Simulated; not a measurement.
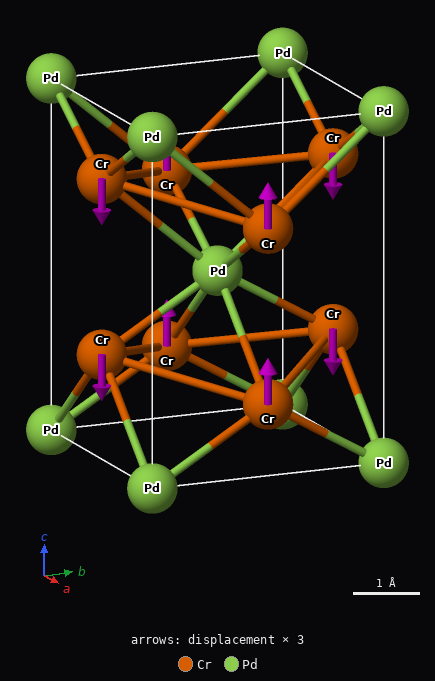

A relaxation of solid Cr2Pd (built on the tetragonal zirconia_137 type) (coarse preliminary run). The starting structure is drawn; purple arrows show the displacements (the part carried along by the change of the cell is left out), magnified 3 times.

A ball-and-stick model of the cell of the calculation, seen slightly off an axis.

Case: tetragonal zirconia type (P4_2/nmc, No. 137).

Level of theory: DFT PBE, scalar-relativistic, plane waves, PAW.

Input file:
```yaml
crystal:
  lattice:
    - [3.8244307749, 0.0, 0.0]
    - [0.0, 3.8244307749, 0.0]
    - [0.0, 0.0, 5.5057084402]
  atoms:
    - { symbol: Cr, position: [0.0, 0.5, 0.203] }
    - { symbol: Cr, position: [0.0, 0.5, 0.703] }
    - { symbol: Cr, position: [0.5, 0.0, 0.297] }
    - { symbol: Cr, position: [0.5, 0.0, 0.797] }
    - { symbol: Pd, position: [0.0, 0.0, 0.0] }
    - { symbol: Pd, position: [0.5, 0.5, 0.5] }
basis:
  ecutwfc: 420
kpoints:
  mp_grid: { grid: [4, 4, 4] }
hamiltonian:
  xc: pbe
scf:
  occupations: { method: gaussian, width: 0.1 }
  lower_state_search: "off"
output:
  forces: true
  stress: true
  eigenvalues: true
relax:
  adjacent_minimum: "off"
  f_tol: 0.04
  max_steps: 70
  cell: { stress_tol: 0.4 }
```

Run as
```bash
dft run input.yaml --threads 1 --pin off --max-ram 2560MiB --backend cpu --events-out ev --progress --plain --runs-dir out
```

**What did the optimiser do to the structure, and how much energy did it gain?**

The energy falls by 5.265 eV per cell of the calculation in 24 accepted moves (31 points after the start). The largest force component goes from 1.9 to 0.015 eV/Å. Pressure: 40.64 GPa at the start and −0.03 GPa at the end. The line search rejected the trial steps at points 10, 12, 21, 28 of the run. The SCF was repeated 3 times at an unchanged geometry on a basis and grid sized afresh for the cell, which shifted the energy by 0.726 eV per cell of the calculation at most. The largest moves relative to the cell, 0.24 Å, are those of Cr1, Cr2, Cr3 and Cr4. Cr4 goes along −c. Pd stays in place. Cell: a = b 3.824 → 3.151 Å (−17.6 %), c 5.506 → 8.767 Å (+59.2 %). Volume +8.1 %. Some distances before and after: Cr1–Cr2 2.753 → 4.383 Å, Cr1–Cr3 2.753 → 2.253 Å, Cr1–Pd5 2.215 → 2.564 Å, Cr1–Pd6 2.516 → 2.838 Å. The space group stays P4_2/nmc (No. 137).

Limits of the set-up: the k-point mesh is coarse for a cell with partly filled bands.

Time and hardware: the PBE cell relaxation behind this (6 atoms in its input) took 2.7 min (wall time) on one thread of Arm Neoverse V2, with a peak memory of 0.4 GiB. The host was shared, so the time is rough. The program was a development build.
